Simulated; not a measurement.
# C2H8GeOS (SMILES C[CH](O)[GeH2][SH]): what the fields show

Input file:

```
crystal:
  periodic: [false, false, false]
  atoms:
    - { symbol: C, position_ang: [-1.4524, 0.1108, 0.9339] }
    - { symbol: C, position_ang: [-0.153, 0.5039, 0.3132] }
    - { symbol: O, position_ang: [0.7235, 0.8147, 1.3245] }
    - { symbol: Ge, position_ang: [0.5951, -0.9923, -0.7331] }
    - { symbol: S, position_ang: [2.4512, -0.4571, -1.6997] }
    - { symbol: H, position_ang: [-2.2316, -0.0642, 0.1179] }
    - { symbol: H, position_ang: [-1.8584, 1.0201, 1.5111] }
    - { symbol: H, position_ang: [-1.3669, -0.7045, 1.5905] }
    - { symbol: H, position_ang: [-0.2736, 1.4, -0.3191] }
    - { symbol: H, position_ang: [1.5411, 1.2427, 0.9267] }
    - { symbol: H, position_ang: [-0.5204, -1.3636, -1.8077] }
    - { symbol: H, position_ang: [0.7519, -2.2142, 0.2205] }
    - { symbol: H, position_ang: [1.8139, 0.6688, -2.364] }
basis:
  gaussian: { orbitals: def2-SVP }
hamiltonian:
  xc: b3lyp
  dispersion: d4
relax:
  f_tol: 0.015
  max_steps: 40
output:
  orbitals: {}
```

Run with:

```sh
dft run input.yaml --threads 2 --pin off --max-ram 3072MiB --backend cpu --events-out ev --progress --plain --runs-dir out
```

The fields are those of the relaxed geometry.

Method: RKS B3LYP-D4/def2-SVP.

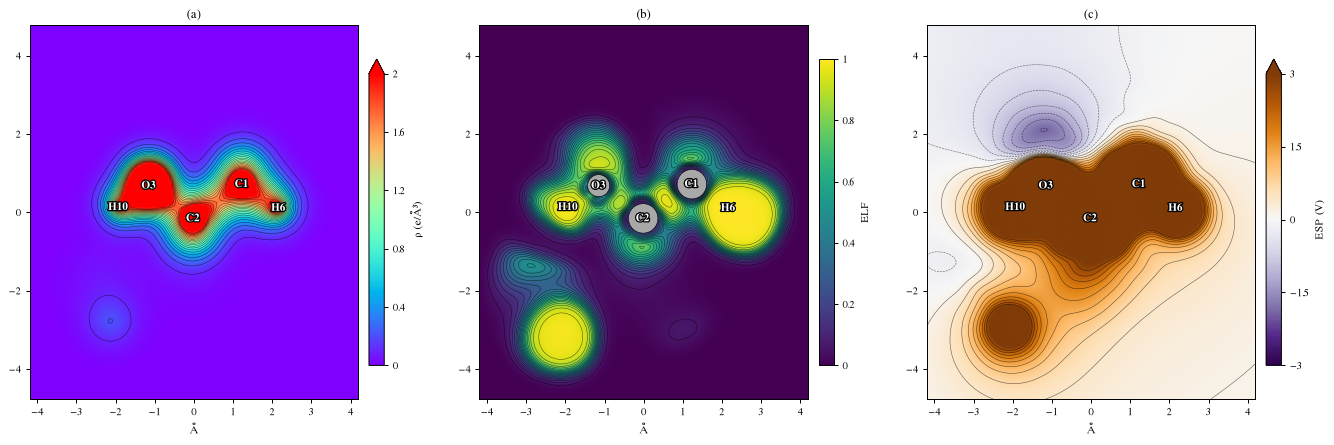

Figure 1. (a) electron density; (b) ELF; (c) electrostatic potential on the plane of atoms C2, C1 and H6. Grey discs cover the atomic cores in the ELF map.

Question: Read the bonding off the picture.

Answer: Atoms in the plane: C, O and H.
C–O (1.41 Å): the density is about 2 e/Å³ at the midpoint, with its minimum of 1.8 e/Å³ about 0.5 Å from C; the ELF peaks at about 0.90 between the atoms: a polar covalent bond.
C–C (1.52 Å): ρ at the midpoint is about 1.7 e/Å³; the ELF peaks at about 0.95 between the atoms: localised, covalent bonding.
O–H (0.97 Å): ρ at the midpoint is about 3.7 e/Å³; the ELF climbs to about 1 towards the hydrogen, as it does in any bond to H; an ordinary covalent bond to hydrogen.
C–H (1.10 Å): ρ at the midpoint is about 1.9 e/Å³; the ELF climbs to about 1 towards the hydrogen (a covalent bond by its length).
The ELF also peaks beside O3, away from the bonds: lone-pair regions.
In this plane, outside the dense part of the molecule, the potential is most negative (−1.9 V) near O3.

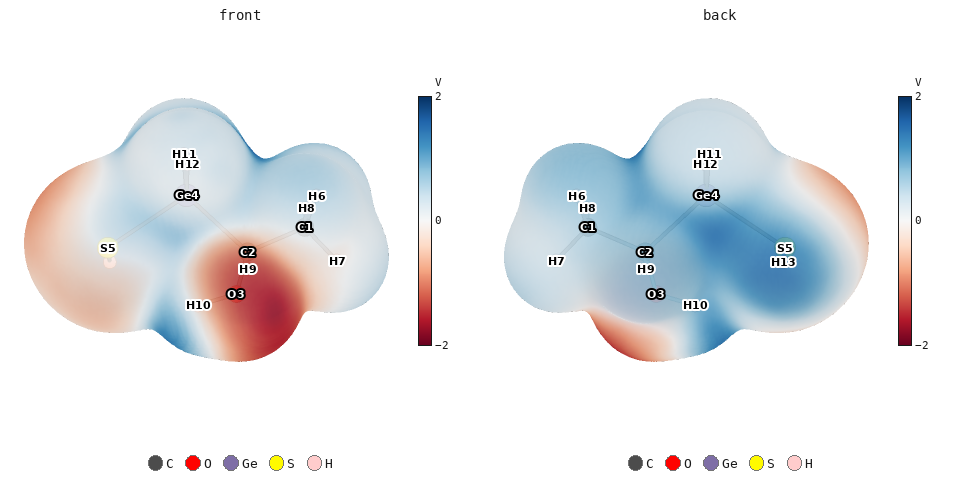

Figure 2. The electrostatic potential painted on the density surface at 0.002 e/bohr³, seen from the front and from behind; red is negative and blue positive.

Question: Describe the electrostatic potential map.

Answer: The most negative region (about −1.6 V, or −37 kcal/mol for a unit charge) lies over O3, the most positive (about +1.5 V, or +35 kcal/mol for a unit charge) over Ge4 and H13. O3 is a likely acceptor of a hydrogen bond.

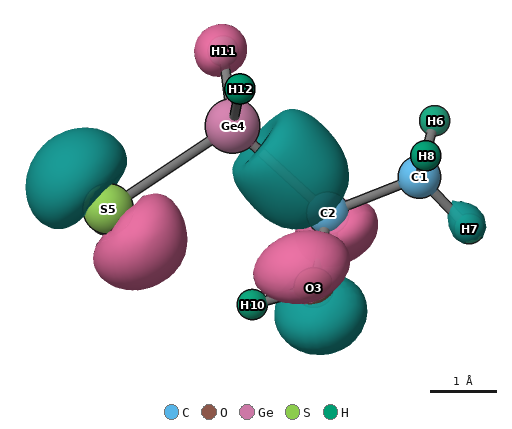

Figure 3. The HOMO at ±0.15 Å⁻³ᐟ² (teal and pink are the two phases), seen across its widest extent.

Question: Where does this orbital lie, and at what energy?

Answer: By Hirshfeld shares it lies mainly on S5 (about 30 %), O3 (about 25 %), C2 (about 15 %) and Ge4 (about 15 %). Its energy is −6.76 eV.

The B3LYP-D4/def2-SVP relaxation behind this (13 atoms in its input) took 51 s (wall time) on 2 threads of Arm Neoverse V2, with a peak memory of 0.36 GiB. The host was shared, so the time is rough. The program was a development build.
